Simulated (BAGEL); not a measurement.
**CH6SeSi (SMILES C[Se][SiH3]) at RI-MP2/def2-SVP (density fitting with qzvpp-jkfit)**

Aim: the energy change on altering one bond length of CH6SeSi at RI-MP2/def2-SVP (density fitting with qzvpp-jkfit), from 2 runs. 

Program for the calculation: BAGEL 1.2.2.

1 further run of the same task is left out (set aside as unsound or not needed). Runs told in other sessions of the task aren't counted.

### 1 Starting point

CH6SeSi: 9 atoms, total charge 0, spin state singlet. SMILES: `C[Se][SiH3]`. The coordinates come from a PBE0-D4/def2-TZVP relaxation.

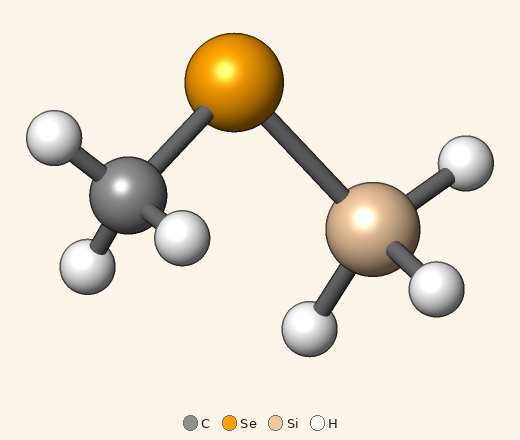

The structure, seen from a chosen angle (carbon grey, selenium orange, silicon light orange, hydrogen white).

### 2 The energy at RI-MP2/def2-SVP (density fitting with qzvpp-jkfit)

Contents of calc.json:

```json
{ "bagel" : [

{
  "title" : "molecule",
  "basis" : "svp",
  "df_basis" : "qzvpp-jkfit",
  "angstrom" : true,
  "geometry" : [
    { "atom" : "C", "xyz" : [      -0.668100,       0.984200,      -1.065900 ] },
    { "atom" : "Se", "xyz" : [       1.178300,       0.439400,      -0.707400 ] },
    { "atom" : "Si", "xyz" : [       0.707700,      -0.956900,       1.014600 ] },
    { "atom" : "H", "xyz" : [      -1.267600,       0.121600,      -1.350400 ] },
    { "atom" : "H", "xyz" : [      -0.625200,       1.687600,      -1.895400 ] },
    { "atom" : "H", "xyz" : [      -1.092900,       1.476200,      -0.193100 ] },
    { "atom" : "H", "xyz" : [       2.004900,      -1.515500,       1.468900 ] },
    { "atom" : "H", "xyz" : [      -0.196600,      -2.055300,       0.581100 ] },
    { "atom" : "H", "xyz" : [       0.048100,      -0.227500,       2.130400 ] }
  ]
},

{ "title" : "hf" },

{ "title" : "mp2", "ncore" : 15 }

]}
```

Started as:

```console
$ BAGEL_NUM_THREADS=1 BAGEL calc.json > calc.out
```

Log:

```text
* using 1 threads per process

  ===============================================================
  ===============================================================

  *** Geometry ***

  { "atom" : "C", "xyz" : [     -1.262526,      1.859868,     -2.014259 ] },
  { "atom" : "Se", "xyz" : [      2.226664,      0.830346,     -1.336792 ] },
  { "atom" : "Si", "xyz" : [      1.337359,     -1.808279,      1.917316 ] },
  { "atom" : "H", "xyz" : [     -2.395417,      0.229791,     -2.551886 ] },
  { "atom" : "H", "xyz" : [     -1.181457,      3.189102,     -3.581787 ] },
  { "atom" : "H", "xyz" : [     -2.065282,      2.789614,     -0.364906 ] },
  { "atom" : "H", "xyz" : [      3.788712,     -2.863880,      2.775819 ] },
  { "atom" : "H", "xyz" : [     -0.371520,     -3.883954,      1.098120 ] },
  { "atom" : "H", "xyz" : [      0.090896,     -0.429913,      4.025873 ] },

  Number of auxiliary basis functions:      577

  Since a DF basis is specified, we compute 2- and 3-index integrals:
    o Being stored without compression. Storage requirement is 0.041 GB

  Number of basis functions:       94
  Number of electrons      :       60

    * METHOD: MOLECULE                             0.60

  *** RHF ***

  === Nuclear Repulsion ===
   254.3932996856

      * DIIS with orbital gradients will be used.

  === RHF iteration (svp) ===
      0      -2729.65903021          0.00952594           0.20
      1      -2729.72268189          0.00408402           0.19
      2      -2729.73265212          0.00116777           0.19
      3      -2729.73380208          0.00014852           0.19
      4      -2729.73382330          0.00004013           0.19
      5      -2729.73382528          0.00001372           0.19
      6      -2729.73382550          0.00000446           0.19
      7      -2729.73382553          0.00000118           0.19
      8      -2729.73382553          0.00000035           0.19
      9      -2729.73382553          0.00000016           0.19
     10      -2729.73382553          0.00000005           0.19
     11      -2729.73382553          0.00000002           0.19
     12      -2729.73382553          0.00000001           0.19
    * SCF iteration converged.

    * Permanent dipole moment:
           (    0.582303,    -0.005280,    -0.083752) a.u.

    * METHOD: HF                                   2.90

  *** RHF ***

  === Nuclear Repulsion ===
   254.3932996856

      * DIIS with orbital gradients will be used.

  === RHF iteration (svp) ===
      0      -2729.73382553          0.00000000           0.18
    * SCF iteration converged.

    * Permanent dipole moment:
           (    0.582303,    -0.005280,    -0.083753) a.u.

  === DF-MP2 calculation ===

    * freezing 15 orbitals
    * 3-index integral transformation done
    * assembly done

      MP2 correlation energy:   -0.4862404718      0.10

      MP2 total energy:       -2730.2200660010

    * METHOD: MP2                                  0.50

  ===============================================================
```

It took 4.2 s on 1 thread of Arm Neoverse N1, shared host; peak memory 0.16 GiB.

### 3 The distorted shape, same level

Contents of calc.json:

```json
{ "bagel" : [

{
  "title" : "molecule",
  "basis" : "svp",
  "df_basis" : "qzvpp-jkfit",
  "angstrom" : true,
  "geometry" : [
    { "atom" : "C", "xyz" : [      -0.702421,       0.421464,      -0.402282 ] },
    { "atom" : "Se", "xyz" : [       1.143979,      -0.123336,      -0.043782 ] },
    { "atom" : "Si", "xyz" : [       0.673379,      -1.519636,       1.678218 ] },
    { "atom" : "H", "xyz" : [      -1.301921,      -0.441136,      -0.686782 ] },
    { "atom" : "H", "xyz" : [      -0.625200,       1.687600,      -1.895400 ] },
    { "atom" : "H", "xyz" : [      -1.127221,       0.913464,       0.470518 ] },
    { "atom" : "H", "xyz" : [       1.970579,      -2.078236,       2.132518 ] },
    { "atom" : "H", "xyz" : [      -0.230921,      -2.618036,       1.244718 ] },
    { "atom" : "H", "xyz" : [       0.013779,      -0.790236,       2.794018 ] }
  ]
},

{
  "title" : "hf"
},

{
  "title" : "mp2",
  "ncore" : 15
}

]}
```

Started as:

```console
$ BAGEL_NUM_THREADS=1 BAGEL calc.json > calc.out
```

Log:

```text
* using 1 threads per process

  ===============================================================
  ===============================================================

  *** Geometry ***

  { "atom" : "C", "xyz" : [     -1.327383,      0.796452,     -0.760203 ] },
  { "atom" : "Se", "xyz" : [      2.161807,     -0.233071,     -0.082736 ] },
  { "atom" : "Si", "xyz" : [      1.272502,     -2.871696,      3.171372 ] },
  { "atom" : "H", "xyz" : [     -2.460274,     -0.833626,     -1.297830 ] },
  { "atom" : "H", "xyz" : [     -1.181457,      3.189102,     -3.581787 ] },
  { "atom" : "H", "xyz" : [     -2.130139,      1.726197,      0.889150 ] },
  { "atom" : "H", "xyz" : [      3.723855,     -3.927297,      4.029875 ] },
  { "atom" : "H", "xyz" : [     -0.436377,     -4.947371,      2.352176 ] },
  { "atom" : "H", "xyz" : [      0.026039,     -1.493330,      5.279929 ] },

  Number of auxiliary basis functions:      577

  Since a DF basis is specified, we compute 2- and 3-index integrals:
    o Being stored without compression. Storage requirement is 0.041 GB

  Number of basis functions:       94
  Number of electrons      :       60

    * METHOD: MOLECULE                             0.62

  *** RHF ***

  === Nuclear Repulsion ===
   251.0975771468

      * DIIS with orbital gradients will be used.

  === RHF iteration (svp) ===
      0      -2729.50892248          0.00887419           0.20
      1      -2729.57121694          0.00479640           0.19
      2      -2729.58507245          0.00140391           0.19
      3      -2729.58711880          0.00026233           0.19
      4      -2729.58720048          0.00008715           0.19
      5      -2729.58721340          0.00003221           0.19
      6      -2729.58721529          0.00001017           0.19
      7      -2729.58721549          0.00000307           0.19
      8      -2729.58721550          0.00000128           0.19
      9      -2729.58721550          0.00000055           0.19
     10      -2729.58721550          0.00000018           0.19
     11      -2729.58721550          0.00000006           0.19
     12      -2729.58721550          0.00000002           0.19
     13      -2729.58721550          0.00000001           0.19
    * SCF iteration converged.

    * Permanent dipole moment:
           (    0.432946,     0.315693,    -0.437319) a.u.

    * METHOD: HF                                   3.15

  *** RHF ***

  === Nuclear Repulsion ===
   251.0975771468

      * DIIS with orbital gradients will be used.

  === RHF iteration (svp) ===
      0      -2729.58721550          0.00000000           0.19
    * SCF iteration converged.

    * Permanent dipole moment:
           (    0.432946,     0.315693,    -0.437319) a.u.

  === DF-MP2 calculation ===

    * freezing 15 orbitals
    * 3-index integral transformation done
    * assembly done

      MP2 correlation energy:   -0.4996592694      0.10

      MP2 total energy:       -2730.0868747725

    * METHOD: MP2                                  0.51

  ===============================================================
```

It took 4.5 s on 1 thread of Arm Neoverse N1, shared host; peak memory 0.16 GiB.

### 4 What came out

At RI-MP2/def2-SVP (density fitting with qzvpp-jkfit), 15 core orbitals frozen:

```
                                                         quantity           value
                                        first shape: total energy  -2730.22007 Eh
        first shape: correlation energy (15 core orbitals frozen)      -486.2 mEh
                                    distorted shape: total energy  -2730.08687 Eh
    distorted shape: correlation energy (15 core orbitals frozen)      -499.7 mEh
energy change with the C1–H5 bond stretched from 1.088 to 1.959 Å        3.624 eV
```

**Reading.** One bond (distorted shape) is far stretched, which a spin-restricted single reference describes badly; perturbation theory on it can break down and give far too much correlation. With the C1–H5 bond stretched from 1.088 to 1.959 Å the energy rises by 3.62 eV (84 kcal/mol). The first shape isn't relaxed at this level, so the change isn't measured from a minimum. A restricted reference can't describe the breaking bond well at this length.
